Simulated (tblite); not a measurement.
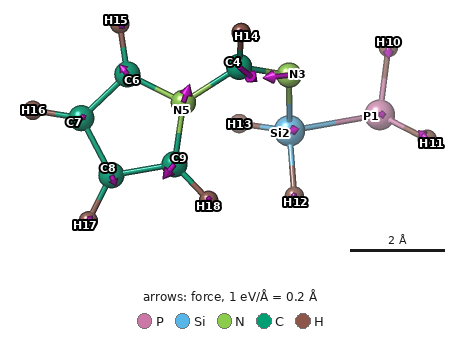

Starting geometry of C5H9N2PSi with the computed forces as purple arrows. A ball-and-stick model, seen at a tilt.

These are results of tblite, GFN2-xTB geometry optimisation, gas phase, not measurements. 

Question: Is this structure relaxed? If not, where do the atoms go?

Answer: It isn't relaxed: the largest force vector, on C4, is 3.42 eV/Å. The final displacements have little in common with the starting forces (cosine between the two patterns 0.08). Over 185 geometry steps the energy falls by 1.096 eV. The atom that moves furthest after the best rigid fit is H13 (3.29 Å). By element the largest moves are H 3.29 Å, Si 1.38 Å, P 1.29 Å, C 1.04 Å, N 0.41 Å. Among the contacts that change: P1–H11 1.468 → 1.381 Å, P1–H10 1.458 → 1.381 Å, Si2–N3 1.773 → 1.709 Å, C4–N5 1.429 → 1.373 Å. Bond angles that change, for instance: Si2–N3–C4 120.3° → 140.7°, H10–P1–H11 104.9° → 92.5°, N3–Si2–H12 112.7° → 102.3°. Among other motions, torsion angles change about Si2–N3 by about 95°, P1–Si2 by about 95°, C4–N5 by about 65°. Cost: 1.8 s on 1 thread of Arm Neoverse V1, on a shared host.
